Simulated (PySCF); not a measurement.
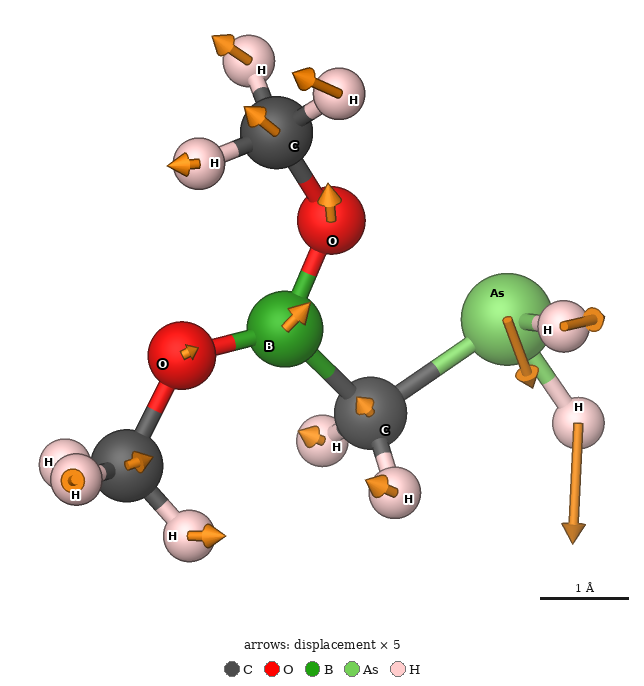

This is a relaxation of C3H10AsBO2. The starting structure is drawn; orange arrows show the displacements, 5 times their true length. The two geometries are superimposed by the best rigid fit.

A ball-and-stick model, seen at a tilt.

The start comes from GFN2-xTB. Its atoms were then displaced at random by about 0.01 Å.

Method: PBE0-D3(BJ)/def2-SVP geometry optimisation, gas phase (PySCF). 

### What did the optimiser do to the structure, and how much energy did it gain?

The energy falls by 3.84 kcal/mol in 5 geometry steps. An H atom moves most after the best rigid fit: 0.28 Å. By element the largest moves are H 0.28 Å, As 0.21 Å, C 0.12 Å, O 0.10 Å, B 0.09 Å. Among the contacts that change: As–O 2.775 → 3.026 Å, B–C 1.631 → 1.579 Å, As–H 1.493 → 1.532 Å, As–C 1.951 → 1.978 Å. Among the angles between lasting bonds that change: O–B–C 111.8° → 118.0°, B–C–As 107.1° → 112.0°, C–B–O 128.7° → 123.9°. Cost: 80 s on 1 thread of Arm Neoverse V1, with other jobs on the host.
